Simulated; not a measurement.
# Sn: band gap under strain, part 2 of 2

Plane waves, PAW. The steps go on from the part before.

## Step 7: +3.0 % equal strain in all directions: HSE06

input.yaml

```yaml
crystal:
  lattice:
    - [0.0, 3.3846358024, 3.3846358024]
    - [3.3846358024, 0.0, 3.3846358024]
    - [3.3846358024, 3.3846358024, 0.0]
  atoms:
    - { symbol: Sn, position: [0.0, 0.0, 0.0] }
    - { symbol: Sn, position: [0.25, 0.25, 0.25] }
kpoints:
  mp_grid: { grid: [4, 4, 4] }
  band_path:
    path:
      - [0.0, 0.0, 0.0]
      - [0.5, 0.0, 0.5]
      - [0.625, 0.25, 0.625]
      - [0.375, 0.375, 0.75]
      - [0.5, 0.5, 0.5]
      - [0.5, 0.25, 0.75]
    npoints: 1
hamiltonian:
  xc: hse06
scf:
  occupations: { method: fermi_dirac, width: 0.02 }
  n_extra_bands: 4
output:
  forces: true
  stress: true
  eigenvalues: true
```

What it wrote (excerpt; [...] marks lines left out):

```text
Warning: output.stress: scf.convergence.dr2_threshold = 1e-7 eV (the SCF's general default) is looser than the 2e-10 eV advised for a printed stress (1e-10 eV for each atom of the cell: 2). What an SCF threshold leaves in a stress goes as its square root, and in the free energy as the [...]
Warning: output.stress: scf.exx.energy_threshold = 1e-6 eV is looser than the 2e-8 eV advised for a stress under a hybrid functional (1e-8 eV for each atom of the cell: 2). Every SCF of the exchange loop can meet its threshold on dr2 while the loop round them stops early: no threshold on [...]
Warning: RAYON_NUM_THREADS=4 ignored (pool sized by the plan → 4); use --threads N
scf.n_extra_bands = 4 over 14 filled bands (N_el = 28.0): the run solves 18 bands
[...]
Pseudopotentials: kind: paw
Pseudopotential: Sn, paw, valence charge 14, recommended cutoff 420 eV (normal), Sn.paw
Functional definition: HSE06
[...]
Crystal: 2 atoms, lattice volume = 77.547 Å³
Basis set: ecut = 420 eV, 1459 PW (Γ), exchange–correlation on 64×64×64 points (8 copies of the dense FFT grid, shifted against one another)
[...]
hybrid outer 2: dexx = +4.245e-7 eV, tail = 3.29e-8 eV, Δε = 1.68e-3 eV (about 7.40e-5 eV left of the loop's levels)
NSCF: frozen V_eff on 6 k-points
hybrid SCF converged: 2 outer / 8 inner (+8 warm-up), last move |dexx| = 4.25e-7 eV, tail = 3.29e-8 eV
Stability not checked: this state was not tested for a lower state beside it, because the functional holds exact exchange (a hybrid, or Hartree-Fock), whose exchange loop this test does not read (fock_operator; see scf.lower_state_search)
Free energy (F): -12056.480651 eV
Frozen-core exchange: fock
[...]
E sigma→0 (E₀):  -12056.480019 eV
Entropy (-TS):   -0.001262 eV (-0.631 meV/atom)
Fermi energy:    6.187928 eV
[...]
--- Forces (eV/Å), atoms counted from 1 ---
  atom   1  Sn    -0.00000000    -0.00000000    -0.00000000
  atom   2  Sn    -0.00000000     0.00000000    -0.00000000
[...]
--- Stress (GPa, compression-positive) ---
       -2.968875       0.000000      -0.000000
       -0.000000      -2.968875       0.000000
        0.000000       0.000000      -2.968875
  P = ⅓ Tr σ = -2.9689 GPa (-29.689 kbar)
--- Band table (eV; the first three rows and the last of 8) ---
  k-point 0: bands = ["-17.5082", "-17.5082", "-17.5082", "-17.4625", "-17.4625", "-17.2356", "-17.2356", "-17.2356", "-17.2309", "-17.2309", "-4.7596", "5.0770", "6.1745", "6.1745", "6.1745", "8.7381", "8.7381", "8.7381"]
[...]
```

It took 18 s on 4 threads of an Arm CPU, shared host; peak memory 0.75 GiB.

HSE06 leaves no gap to speak of (0.000 eV).

## Step 8: +5.0 % strain along x alone: PBE

Space group I4_1/amd (No. 141), tetragonal; conventional cell a = 4.645 Å, c = 6.901 Å, 37.22 Å³ an atom. Sn has 4 Sn at 2.89 Å.

Changes to input.yaml since step 7:

```diff
@@ -2,5 +2,5 @@
   lattice:
-    - [0.0, 3.3846358024, 3.3846358024]
-    - [3.3846358024, 0.0, 3.3846358024]
-    - [3.3846358024, 3.3846358024, 0.0]
+    - [0.0, 3.2844597792, 3.2844597792]
+    - [3.450324998, 0.0, 3.2844597792]
+    - [3.450324998, 3.2844597792, 0.0]
   atoms:
@@ -9,3 +9,3 @@
 kpoints:
-  mp_grid: { grid: [4, 4, 4] }
+  mp_grid: { grid: [6, 6, 6] }
   band_path:
@@ -20,3 +20,3 @@
 hamiltonian:
-  xc: hse06
+  xc: pbe
 scf:
```

What it wrote (excerpt; [...] marks lines left out):

```text
Warning: RAYON_NUM_THREADS=4 ignored (pool sized by the plan → 4); use --threads N
scf.n_extra_bands = 4 over 14 filled bands (N_el = 28.0): the run solves 18 bands
[...]
Pseudopotentials: kind: paw
Pseudopotential: Sn, paw, valence charge 14, recommended cutoff 420 eV (normal), Sn.paw
Functional definition: PBE
[...]
Crystal: 2 atoms, lattice volume = 74.442 Å³
Basis set: ecut = 420 eV, 1451 PW (Γ), exchange–correlation on 64×64×64 points (8 copies of the dense FFT grid, shifted against one another)
Bands: 18, of which v1, the nominal top of the filled ones, is band 14 counted from 1 (13 counted from 0)
Symmetry: 16 space group operations
Space group: I41/amd (ITA 141), of the structure as read, at distance tolerance 4.2e-5 Å
k-points: 30 of 216
[...]
SCF iter   1: F=—  HF=-12048.380794 eV  |F-HF|=—  |Δ(HF+E_count)|=         —  Δρ=8.08e-4  dr2=5.67e-4  ethr=1.77e-3  ⟨swp⟩=6.1  Hψ=2911  notcnv=0
[...]
SCF iter   6: F=-12048.379982 eV  HF=-12048.379982 eV  |F-HF|=1.59e-9  |Δ(HF+E_count)|=   5.22e-8  Δρ=1.72e-6  dr2=1.55e-9  ethr=1.10e-10  ⟨swp⟩=3.0  Hψ=1812  notcnv=0
[...]
NSCF: frozen V_eff on 6 k-points
SCF converged after 6 iterations
Free energy (F): -12048.379982 eV
[...]
E sigma→0 (E₀):  -12048.379394 eV
Entropy (-TS):   -0.001177 eV (-0.589 meV/atom)
Fermi energy:    6.640814 eV
[...]
--- Forces (eV/Å), atoms counted from 1 ---
  atom   1  Sn     0.00000000    -0.00000000     0.00000000
  atom   2  Sn     0.00000000     0.00000000    -0.00000000
[...]
--- Stress (GPa, compression-positive) ---
       -1.280449       0.000000      -0.000000
        0.000000       0.205821      -0.000000
       -0.000000      -0.000000       0.205821
  P = ⅓ Tr σ = -0.2896 GPa (-2.896 kbar)
--- Band table (eV; the first three rows and the last of 30) ---
  k-point 0: bands = ["-14.7437", "-14.7437", "-14.7295", "-14.6928", "-14.6889", "-14.4618", "-14.4532", "-14.4391", "-14.4386", "-14.4386", "-3.2609", "5.5641", "6.6664", "6.9880", "6.9880", "8.8798", "8.8798", "9.0773"]
[...]
```

Run time: 0.93 s. Hardware: 4 threads of an Arm CPU, shared host; peak memory 0.35 GiB.

PBE: no gap; the band counted as the lowest empty one dips 0.38 eV below the top of the last filled one.

Near the gap, in eV above the top of the last filled band v; c is the band after it:

| point | v−1 | v | c | c+1 |
| --- | --- | --- | --- | --- |
| Γ | -0.32 | 0.00 | 0.00 | 1.89 |
| X | -2.46 | -2.46 | 0.62 | 0.62 |
| U | -3.19 | -2.15 | 0.85 | 2.88 |
| K | -3.19 | -2.15 | 0.85 | 2.88 |
| L | -1.35 | -1.02 | -0.38 | 2.93 |
| W | -2.90 | -2.90 | 2.68 | 2.68 |

## Step 9: +5.0 % strain along x alone: r2SCAN

Changes to input.yaml since step 8:

```diff
@@ -20,3 +20,3 @@
 hamiltonian:
-  xc: pbe
+  xc: r2scan
 scf:
```

What it wrote (excerpt; [...] marks lines left out):

```text
Warning: RAYON_NUM_THREADS=4 ignored (pool sized by the plan → 4); use --threads N
scf.n_extra_bands = 4 over 14 filled bands (N_el = 28.0): the run solves 18 bands
[...]
Pseudopotentials: kind: paw
Pseudopotential: Sn, paw, valence charge 14, recommended cutoff 500 eV (meta_gga), Sn.paw
Functional definition: r2SCAN
[...]
Crystal: 2 atoms, lattice volume = 74.442 Å³
Basis set: ecut = 500 eV, 1889 PW (Γ), exchange–correlation on 144×144×144 points (64 copies of the dense FFT grid, shifted against one another)
Bands: 18, of which v1, the nominal top of the filled ones, is band 14 counted from 1 (13 counted from 0)
Symmetry: 16 space group operations
Space group: I41/amd (ITA 141), of the structure as read, at distance tolerance 4.2e-5 Å
k-points: 30 of 216
[...]
SCF iter   1: F=—  HF=-12077.207497 eV  |F-HF|=—  |Δ(HF+E_count)|=         —  Δρ=5.07e-3  dr2=7.80e-3  dr2_τ=3.68e-3  ethr=1.77e-3  ⟨swp⟩=6.1  Hψ=2959  notcnv=0
[...]
SCF iter   6: F=-12077.213691 eV  HF=-12077.213691 eV  |F-HF|=1.60e-9  |Δ(HF+E_count)|=   3.07e-8  Δρ=1.50e-6  dr2=2.20e-9  dr2_τ=1.25e-10  ethr=9.73e-11  ⟨swp⟩=2.8  Hψ=1787  notcnv=0
[...]
NSCF: frozen V_eff on 6 k-points
SCF converged after 6 iterations
Free energy (F): -12077.213691 eV
[...]
E sigma→0 (E₀):  -12077.213481 eV
Entropy (-TS):   -0.000421 eV (-0.210 meV/atom)
Fermi energy:    6.630855 eV
[...]
--- Forces (eV/Å), atoms counted from 1 ---
  atom   1  Sn    -0.00000000    -0.00000000     0.00000000
  atom   2  Sn     0.00000000     0.00000000    -0.00000000
[...]
--- Stress (GPa, compression-positive) ---
       -3.082311       0.000000      -0.000000
        0.000000      -1.281199      -0.000000
       -0.000000      -0.000000      -1.281199
  P = ⅓ Tr σ = -1.8816 GPa (-18.816 kbar)
--- Band table (eV; the first three rows and the last of 30) ---
  k-point 0: bands = ["-15.5925", "-15.5925", "-15.5777", "-15.5374", "-15.5337", "-15.2947", "-15.2799", "-15.2700", "-15.2700", "-15.2643", "-3.8422", "5.7244", "6.4961", "6.8380", "6.8380", "8.8636", "8.8636", "9.0837"]
[...]
```

Wall time 2.4 s (4 threads of an Arm CPU, shared host); peak memory 0.56 GiB.

r2SCAN: no gap; the band counted as the lowest empty one dips 0.19 eV below the top of the last filled one.

Stress along x, y, z: -3.08, -1.28, -1.28 GPa (compression positive).

## Step 10: +5.0 % strain along x alone: HSE06

Changes to input.yaml since step 9:

```diff
@@ -9,3 +9,3 @@
 kpoints:
-  mp_grid: { grid: [6, 6, 6] }
+  mp_grid: { grid: [4, 4, 4] }
   band_path:
@@ -20,3 +20,3 @@
 hamiltonian:
-  xc: r2scan
+  xc: hse06
 scf:
```

What it wrote (excerpt; [...] marks lines left out):

```text
Warning: output.stress: scf.convergence.dr2_threshold = 1e-7 eV (the SCF's general default) is looser than the 2e-10 eV advised for a printed stress (1e-10 eV for each atom of the cell: 2). What an SCF threshold leaves in a stress goes as its square root, and in the free energy as the [...]
Warning: output.stress: scf.exx.energy_threshold = 1e-6 eV is looser than the 2e-8 eV advised for a stress under a hybrid functional (1e-8 eV for each atom of the cell: 2). Every SCF of the exchange loop can meet its threshold on dr2 while the loop round them stops early: no threshold on [...]
Warning: RAYON_NUM_THREADS=4 ignored (pool sized by the plan → 4); use --threads N
scf.n_extra_bands = 4 over 14 filled bands (N_el = 28.0): the run solves 18 bands
[...]
Pseudopotentials: kind: paw
Pseudopotential: Sn, paw, valence charge 14, recommended cutoff 420 eV (normal), Sn.paw
Functional definition: HSE06
[...]
Crystal: 2 atoms, lattice volume = 74.442 Å³
Basis set: ecut = 420 eV, 1451 PW (Γ), exchange–correlation on 64×64×64 points (8 copies of the dense FFT grid, shifted against one another)
[...]
hybrid outer 2: dexx = +5.824e-7 eV, tail = 1.93e-8 eV, Δε = 2.13e-3 eV (about 7.52e-5 eV left of the loop's levels)
NSCF: frozen V_eff on 6 k-points
hybrid SCF converged: 2 outer / 9 inner (+6 warm-up), last move |dexx| = 5.82e-7 eV, tail = 1.93e-8 eV
Stability not checked: this state was not tested for a lower state beside it, because the functional holds exact exchange (a hybrid, or Hartree-Fock), whose exchange loop this test does not read (fock_operator; see scf.lower_state_search)
Free energy (F): -12056.513842 eV
Frozen-core exchange: fock
[...]
E sigma→0 (E₀):  -12056.513193 eV
Entropy (-TS):   -0.001297 eV (-0.649 meV/atom)
Fermi energy:    6.751455 eV
[...]
--- Forces (eV/Å), atoms counted from 1 ---
  atom   1  Sn    -0.00000000    -0.00000000     0.00000000
  atom   2  Sn     0.00000000     0.00000000    -0.00000000
[...]
--- Stress (GPa, compression-positive) ---
       -2.932074       0.000000      -0.000000
        0.000000      -1.087663      -0.000000
       -0.000000      -0.000000      -1.087663
  P = ⅓ Tr σ = -1.7025 GPa (-17.025 kbar)
--- Band table (eV; the first three rows and the last of 13) ---
  k-point 0: bands = ["-17.1012", "-17.1012", "-17.0883", "-17.0470", "-17.0458", "-16.8117", "-16.7956", "-16.7860", "-16.7860", "-16.7783", "-4.5556", "5.8223", "6.3852", "6.7586", "6.7586", "9.1537", "9.1537", "9.3576"]
[...]
```

Run time: 21 s. Hardware: 4 threads of an Arm CPU, shared host; peak memory 0.86 GiB.

HSE06 leaves no gap to speak of (0.000 eV).

## Step 11: Gaps side by side

This closing draws on all 2 parts.

Least gap in eV (negative: overlap):

| state | PBE | r2SCAN | HSE06 |
| --- | --- | --- | --- |
| -1.8 % biaxial strain in x and y, z held | -0.14 | 0.00 | 0.00 |
| +3.0 % equal strain in all directions | -0.31 | -0.12 | 0.00 |
| +5.0 % strain along x alone | -0.38 | -0.19 | 0.00 |

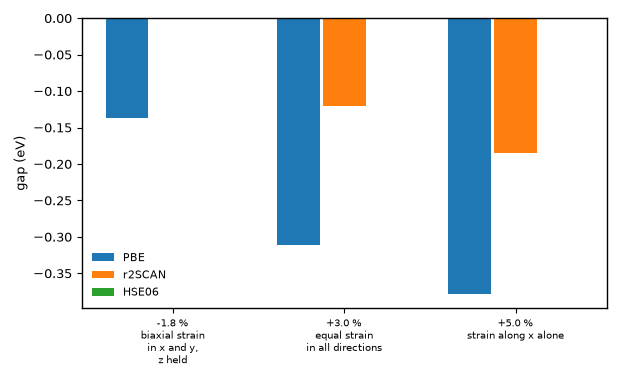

The gap in each state, by level of theory.

What this shows: Spin-orbit coupling is left out of the table, though the cell holds Sn (Z = 50); in an element this heavy it can shift bands and gaps by tenths of an eV.
